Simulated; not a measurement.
# Which axis? Three views of CsPbCl₃

CsPbCl₃ in the trigonal space group R3m; a = 7.923 Å and c = 9.868 Å. Cell and atoms were relaxed with PBEsol.

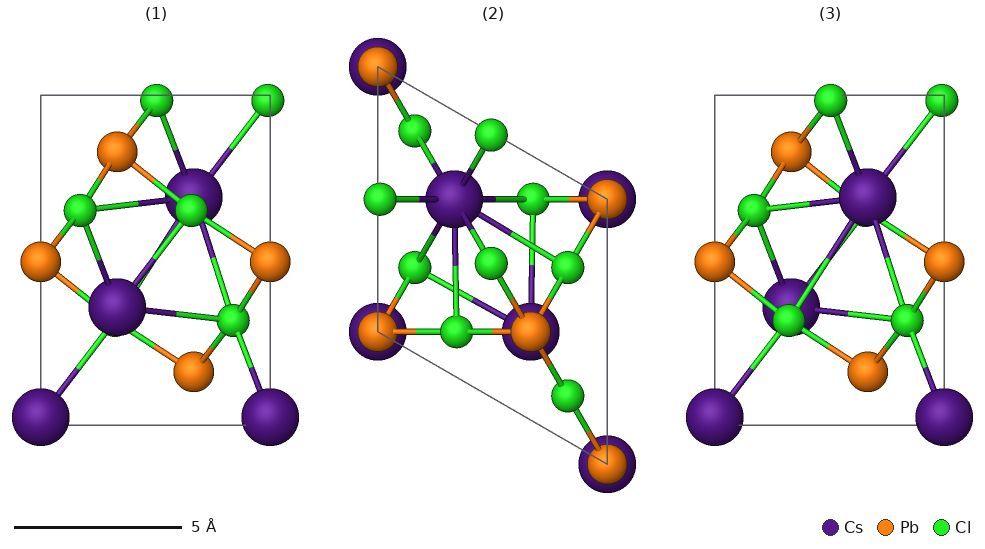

**Which panel looks down c?** Panel (2). Down c the outline of a hexagonal cell is a rhombus with angles of 60° and 120°, 7.92 Å on a side. The other two show rectangles of 6.86 by 9.87 Å, since a and b make an angle of 120° and so one of them is seen foreshortened.

Atoms that lie behind one another merge in such a view: the 21 balls drawn show at 14 places down a, 14 places down b and 15 places down c.

The structure was constructed for the calculation and doesn't come from an experiment.

Run time: 22 s on 8 threads of AMD EPYC 7R43 (Zen 3), shared host (cell relaxation, PBEsol, CsPbCl3, 5 atoms, k-mesh 4×4×4, cutoff 420 eV).
